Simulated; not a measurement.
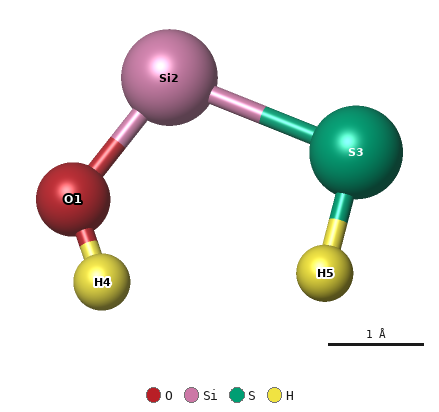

Fig. 1: The structure as given in the input (ball-and-stick view, seen at a tilt; atoms are numbered from 1 in the order of the input).

# Two runs on SiH2SO

System: SiH2SO, SMILES O[Si]S.
Method of run A: RKS wB97M-V/def2-SVP.

The geometry comes from this level: PBE0-D4/def2-TZVP. Text and figures count atoms from 1; the logs count them from 0 in places.

### Input, run A
```yaml
crystal:
  periodic: [false, false, false]
  atoms:
    - {symbol: O, position_ang: [-1.194674, -0.658885, -0.325801]}
    - {symbol: Si, position_ang: [-0.956756, 0.951270, -0.079475]}
    - {symbol: S, position_ang: [1.167691, 1.118579, 0.360323]}
    - {symbol: H, position_ang: [-0.489410, -1.308057, -0.267172]}
    - {symbol: H, position_ang: [1.523049, -0.176508, 0.270725]}
basis:
  gaussian: {orbitals: def2-SVP}
hamiltonian: {xc: {name: wB97M-V}}
output: {orbitals: {seedname: orbitals}}
```

Hardware: 2 CPU threads, shared host.

### Output (run A)
```
Functional definition: wB97M-V
  parameter omega = 0.3/bohr
  parameter cx = 0.15
  parameter cx01 = 1.007
  parameter cx10 = 0.259
  parameter css00 = 0.443
  parameter css04 = -1.437
  parameter css10 = -4.535
  parameter css20 = -3.390
  parameter css43 = 4.278
  parameter cos00 = 1.000
  parameter cos10 = 1.358
  parameter cos20 = 2.924
  parameter cos21 = -8.812
  parameter cos60 = -1.390
  parameter cos61 = 9.142
  parameter b = 6.0
  parameter c = 0.01
  gx(w, u) = 1 - cx + cx01*u + cx10*w
  gss(w, u) = css00 + css04*u^4 + css10*w + css20*w^2 + css43*w^4*u^3
  gos(w, u) = cos00 + cos10*w + (cos20 + cos21*u)*w^2 + (cos60 + cos61*u)*w^6
  exchange = spin_sum(e_x_unif_sr(omega)*gx(b97_w, b97_u_x)) + cx*exact_x_sr(omega) + exact_x_lr(omega)
  correlation = spin_sum(e_c_pw_mod_same_spin*gss(b97_w, b97_u_same))
      + integral(e_c_pw_mod_opposite_spin*gos(b97_w_opposite, b97_u_opposite)) + vv10(b, c)
563 factors; integrals over basis functions are off by at most 1.1e-3 eV
185 factors; integrals over basis functions are off by at most 1.1e-5 eV
mean field evaluation 1: about -20780.8568 eV, gradient 4.3e1 eV
mean field evaluation 2: about -20779.8260 eV, gradient 5.1e1 eV
mean field evaluation 4: about -20784.3266 eV, gradient 1.1e0 eV
mean field evaluation 8: about -20784.3608 eV, gradient 5.9e-2 eV
mean field evaluation 16: about -20784.3608 eV, gradient 7.4e-5 eV
mean field -20784.36080275 eV, -763.8111713553 hartree, gradient 7.4e-5 eV, S^2 0.000000; 0 other end points of the search recorded, 0 dependent functions left out
reference -20784.36083534 eV, -763.8111725529 hartree; 20, 20 occupied and 40, 40 virtual orbitals, 563 factors
Total energy: -20784.36083534 eV, -763.8111725529 hartree
```

For run B the input was changed thus:
```diff
-  gaussian: {orbitals: def2-SVP}
+  gaussian: {orbitals: "def2-QZVPP.json"}
```

Predict how the results change.

The total energy of run B is 231.3 kcal/mol lower, which measures the change of settings and not a stability. The HOMO goes from −9.01 to −9.19 eV. The LUMO goes from 0.54 to 0.16 eV. The basis functions go from 60 to 257.

### Output (run B)
```
Functional definition: wB97M-V
  parameter omega = 0.3/bohr
  parameter cx = 0.15
  parameter cx01 = 1.007
  parameter cx10 = 0.259
  parameter css00 = 0.443
  parameter css04 = -1.437
  parameter css10 = -4.535
  parameter css20 = -3.390
  parameter css43 = 4.278
  parameter cos00 = 1.000
  parameter cos10 = 1.358
  parameter cos20 = 2.924
  parameter cos21 = -8.812
  parameter cos60 = -1.390
  parameter cos61 = 9.142
  parameter b = 6.0
  parameter c = 0.01
  gx(w, u) = 1 - cx + cx01*u + cx10*w
  gss(w, u) = css00 + css04*u^4 + css10*w + css20*w^2 + css43*w^4*u^3
  gos(w, u) = cos00 + cos10*w + (cos20 + cos21*u)*w^2 + (cos60 + cos61*u)*w^6
  exchange = spin_sum(e_x_unif_sr(omega)*gx(b97_w, b97_u_x)) + cx*exact_x_sr(omega) + exact_x_lr(omega)
  correlation = spin_sum(e_c_pw_mod_same_spin*gss(b97_w, b97_u_same))
      + integral(e_c_pw_mod_opposite_spin*gos(b97_w_opposite, b97_u_opposite)) + vv10(b, c)
1007 factors; their error is unknown
209 factors; integrals over basis functions are off by at most 2.3e-5 eV
mean field evaluation 1: about -20790.0711 eV, gradient 5.0e1 eV
mean field evaluation 2: about -20787.9788 eV, gradient 6.3e1 eV
mean field evaluation 4: about -20794.3717 eV, gradient 1.9e0 eV
mean field evaluation 8: about -20794.3837 eV, gradient 4.1e-2 eV
mean field evaluation 16: about -20794.3914 eV, gradient 3.4e-5 eV
mean field -20794.39139675 eV, -764.1797888858 hartree, gradient 1.2e-5 eV, S^2 0.000000; 0 other end points of the search recorded, 0 dependent functions left out
reference -20794.39143937 eV, -764.1797904520 hartree; 20, 20 occupied and 237, 237 virtual orbitals, 1007 factors
Total energy: -20794.39143937 eV, -764.1797904520 hartree
```

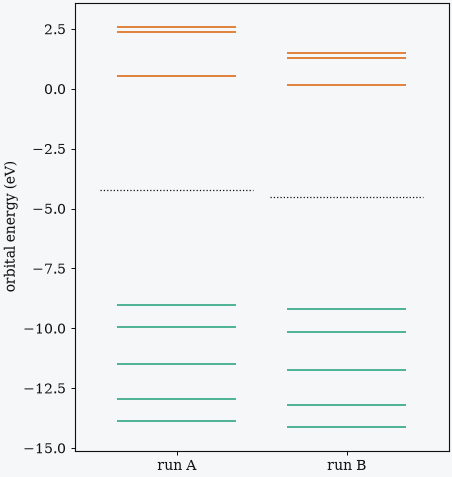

Fig. 2: The five highest filled and three lowest empty orbital energies of the two runs; the dotted lines part filled from empty levels. The HOMO–LUMO gap is 9.54 eV in run A and 9.35 eV in run B.

### The two runs side by side

| quantity | run A | run B |
| --- | --- | --- |
| outcome | converged | converged |
| total energy (hartree) | −763.811173 | −764.179790 |
| HOMO (eV) | −9.01 | −9.19 |
| LUMO (eV) | 0.54 | 0.16 |
| basis functions | 60 | 257 |
| wall time (shared host) | 6 s | 17 s |
